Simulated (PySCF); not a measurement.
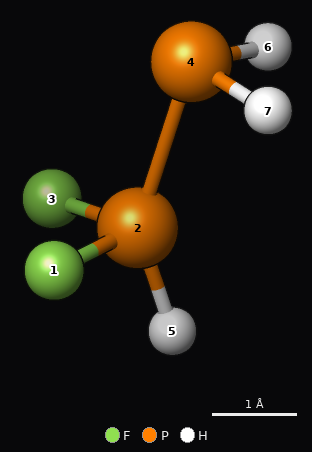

This is the input geometry for a relaxation of P$_{2}$H$_{3}$F$_{2}$ (charge +1). A ball-and-stick model, seen from a free direction.

The start comes from GFN2-xTB. Its atoms were then displaced at random by about 0.01 Å.

Theory: PySCF 2.14.0, density-fitted response routines, PBE0-D3(BJ)/def2-SVP geometry optimisation, gas phase.

```xyz
7

F    -1.2695    1.3208   -0.4572
P    -0.6822    0.0437    0.1666
F    -1.5188   -1.0244   -0.6383
P     1.3725   -0.0644   -0.7123
H    -1.4413    0.0247    1.3372
H     1.6889   -1.1905    0.0518
H     1.8844    0.8611    0.2023
```

What does the optimiser find from here?

The atom that moves furthest after the best rigid fit is H5 (0.40 Å). By element the largest moves are H 0.40 Å, P 0.17 Å, F 0.09 Å. Some distances before and after: P2–P4 2.237 → 2.163 Å, P4–H6 1.397 → 1.432 Å, P2–F3 1.578 → 1.548 Å, P2–H5 1.395 → 1.411 Å. Among the angles between lasting bonds that change: P4–P2–H5 145.9° → 123.0°, F1–P2–F3 98.8° → 106.5°, F3–P2–H5 97.5° → 104.5°. After 8 geometry steps the energy has fallen by 38.6 kJ/mol.

History of the run:

| step | E − E(0), kJ/mol |
| --- | --- |
| 0 | 0.00 |
| 1 | -32.90 |
| 2 | -33.30 |
| 3 | -37.28 |
| 4 | -37.61 |
| 5 | -38.51 |
| 6 | -38.60 |
| 7 | -38.61 |
| 8 | -38.62 |

Final geometry:

```xyz
7

F    -1.3037    1.3951   -0.4897
P    -0.6950    0.0577   -0.0010
F    -1.5203   -1.0699   -0.6684
P     1.3472   -0.0702   -0.7032
H    -1.0438   -0.0115    1.3643
H     1.5315   -1.2092    0.1452
H     1.7181    0.8790    0.3028
```

After the run, drawn alike:

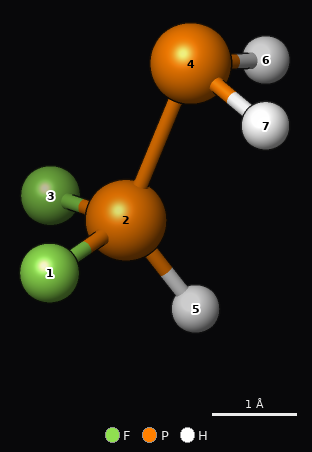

Run time: the PBE0-D3(BJ)/def2-SVP geometry optimisation behind this (7 atoms in its input) took 17 s on one thread of Arm Neoverse V1, with a peak memory of 0.33 GiB. The host was shared, so the time is rough.
